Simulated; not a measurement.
**From N to Sb: the atomisation energy (no zero-point term)**

Gas-phase molecules, one atom swapped for its congeners: NH3 (ammonia) `N`; PH3 (phosphine) `P`; AsH3 (arsine) `[AsH3]`; SbH3 (stibine) `[SbH3]`. All are singlets with charge 0.

Shapes, held fixed at every level: PBE0-D4/def2-TZVP. Programs: an electronic-structure code. Values in eV.

| level | NH3 | PH3 | AsH3 | SbH3 |
| --- | --- | --- | --- | --- |
| HF/def2-SVP | 8.55 | 7.30 | 6.43 | 5.38 |
| r2SCAN-D4/def2-TZVPP | 12.73 | 10.43 | 9.55 | 8.44 |
| B3LYP-D4/def2-TZVPP | 13.03 | 10.67 | 9.74 | 8.73 |
| wB97M-V/def2-TZVPP | 12.97 | 10.67 | 9.57 | 8.52 |
| MP2/def2-TZVPP | 12.48 | 9.84 | 8.94 | 7.80 |
| CCSD(T)/def2-TZVPP | 12.53 | 10.21 | 9.37 | 8.36 |

At CCSD(T)/def2-TZVPP the atomisation energy falls at every step, from 12.53 to 8.36 eV. Every level shows the same order. For atoms past krypton def2 sets carry core potentials with scalar relativity. Relativity is left out for As. Outer-core shells of As, Sb are correlated, in sets that cover them unevenly. Spin-orbit coupling, which grows down the group, is left out (summed over each molecule's free atoms 0.00, 0.00, 0.00, 0.00 eV). Coupled cluster in double- or triple-zeta sets underbinds by a few per cent against its basis-set limit.

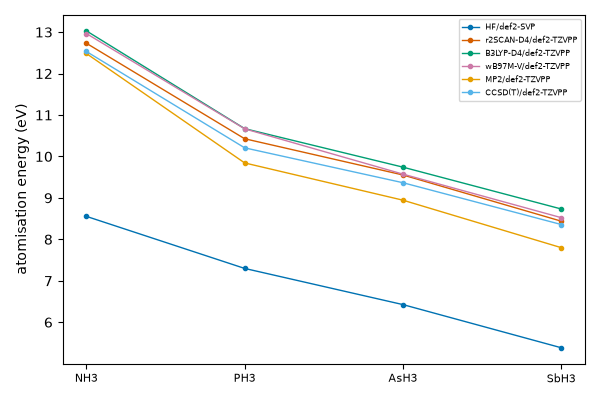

The trend along the series, level by level.

Run times: 20 timed runs behind this (inputs of 4 atoms) took 0.2 to 5.5 s of wall time each (median 0.9 s), on 2 threads of AMD EPYC 7R13 (where recorded). Of these: CCSD(T)/def2-SVP single point (4 runs), 0.2 to 0.51 s each; wB97M-V/def2-TZVPP single point (4 runs), 1.1 to 2.8 s each. The times give a sense of scale, and aren't a controlled comparison. Some hosts were shared with other jobs. The program was a development build.
